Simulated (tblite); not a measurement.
## Run report: C7H11N, relaxed scan

- system: C7H11N
- method: GFN2-xTB relaxed scan under a harmonic restraint, gas phase (tblite 0.8.0)

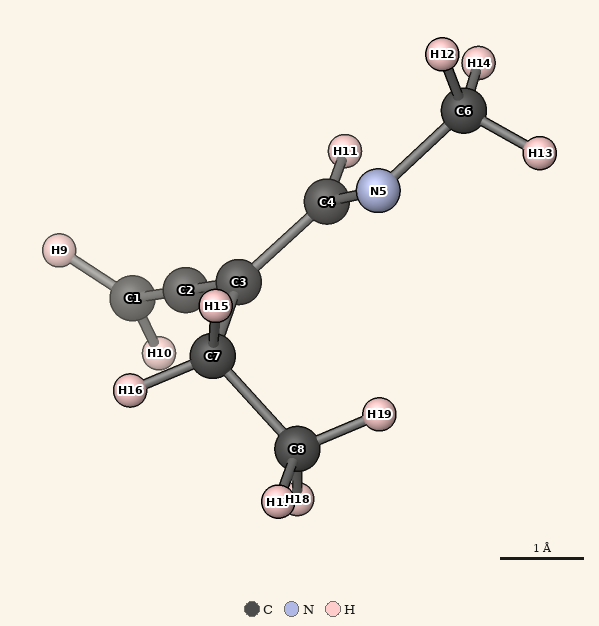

**Figure 1.** The structure (ball-and-stick view, seen at a tilt; atoms are numbered from 1 in the order of the input).

## The input
```
{"job": {"xc": "GFN2-xTB", "basis": "xTB", "coordinate": [["t", [1, 2, 3, 4], 0.25], ["t", [1, 2, 3, 10], 0.25], ["t", [6, 2, 3, 4], 0.25], ["t", [6, 2, 3, 10], 0.25]], "kind": "drive"}, "charge": 0, "multiplicity": 1}
C     -1.600572     2.678187     0.964557
C     -1.031738     1.549692     0.695939
C     -0.463017     0.399467     0.431527
C      0.974970     0.328980     0.233681
N      1.553627    -0.767453    -0.001460
C      2.966365    -0.810292    -0.184161
C     -1.262288    -0.872750     0.296616
C     -1.473242    -1.223766    -1.174371
H     -1.731150     3.025381     1.978106
H     -1.971366     3.328995     0.187490
H      1.516980     1.285817     0.309381
H      3.388495    -1.486835     0.561267
H      3.172821    -1.235176    -1.168328
H      3.453248     0.172772    -0.101562
H     -0.704127    -1.675161     0.779488
H     -2.227404    -0.754288     0.792604
H     -2.047081    -2.143266    -1.263637
H     -2.012308    -0.427213    -1.683612
H     -0.512014    -1.363842    -1.660986
```

The first line tells a small driver script what to run in tblite; the rest is the geometry in Å.

Machine: 1 CPU thread, shared host.

Launched with:
```bash
OMP_NUM_THREADS=1 python <driver script> task.json out
```

## The program's output
```
point  coordinate     E/eV
  0    103.100     -637.59221
  1    117.900     -637.54146
  2    132.900     -637.47577
  3    148.000     -637.41401
  4    163.200     -637.37130
  5    178.500     -637.35333
  6    193.700     -637.36570
  7    208.900     -637.40548
  8    223.900     -637.45583
  9    238.800     -637.49804
 10    253.500     -637.51436
 11    268.400     -637.52530
```

## Summary

- outcome: converged
- wall time: 5.7 s
- peak memory: 0.19 GiB

Hardware: one thread of Arm Neoverse N1. The machine was shared with other jobs.
